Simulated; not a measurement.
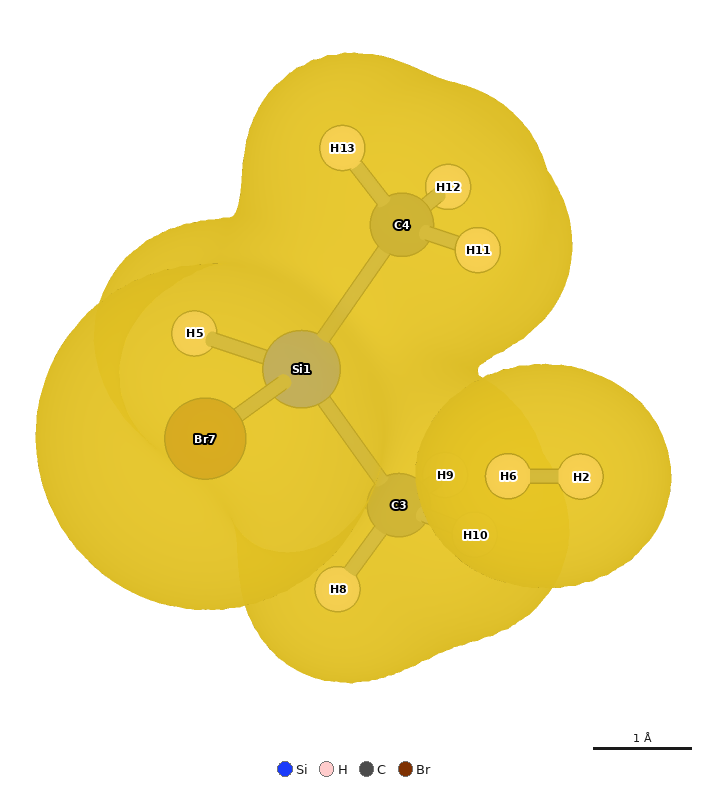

Figure 1: C2H7BrSi···H2. Isosurface of the electron density at 0.04 e/Å³ (yellow), seen at an oblique angle.

The product side of a reaction path; geometry: PBE0-D4/def2-TZVP.

All numbers below come from RKS PBE0-D4/def2-TZVPP.

```yaml
atoms:
  - { symbol: Si, position_ang: [-0.2851, 0.3546, -0.9385] }
  - { symbol: H, position_ang: [2.2005, -0.4480, 2.3011] }
  - { symbol: C, position_ang: [-0.9542, 1.2356, 0.5563] }
  - { symbol: C, position_ang: [-0.1833, -1.4873, -0.7035] }
  - { symbol: H, position_ang: [-1.0836, 0.6872, -2.1460] }
  - { symbol: H, position_ang: [2.3125, -0.1113, 1.6435] }
  - { symbol: Br, position_ang: [1.7793, 1.1269, -1.3446] }
  - { symbol: H, position_ang: [-0.9748, 2.3150, 0.3953] }
  - { symbol: H, position_ang: [-1.9741, 0.8991, 0.7644] }
  - { symbol: H, position_ang: [-0.3377, 1.0305, 1.4342] }
  - { symbol: H, position_ang: [0.4441, -1.7335, 0.1558] }
  - { symbol: H, position_ang: [-1.1822, -1.8988, -0.5308] }
  - { symbol: H, position_ang: [0.2387, -1.9698, -1.5870] }
```

Q: What does this surface tell about the bonding?

A: At this value the surface falls into two separate pieces. It bridges the sampled C–Si (1.86 Å), Si–Br (2.24 Å) and H–H (0.75 Å) contacts, where the density stays above the isovalue. It is pinched off along the sampled Br···H (3.28 Å) contacts. On the grid the lowest density along these lines, outside the cores, is 0.03 e/Å³ (Br···H, 3.28 Å), 0.85 e/Å³ (C–Si, 1.86 Å), 0.57 e/Å³ (Si–Br, 2.24 Å) and 1.8 e/Å³ (H–H, 0.75 Å).

Run time: the PBE0-D4/def2-TZVPP run behind this (13 atoms in its input) took 2 s (wall time) on 8 threads of Arm Neoverse V2. The command was `dft run in.yaml --threads 8 --pin off --events-out ev --progress --plain --max-ram 19148MiB`. The host was shared, and the program was a development build.
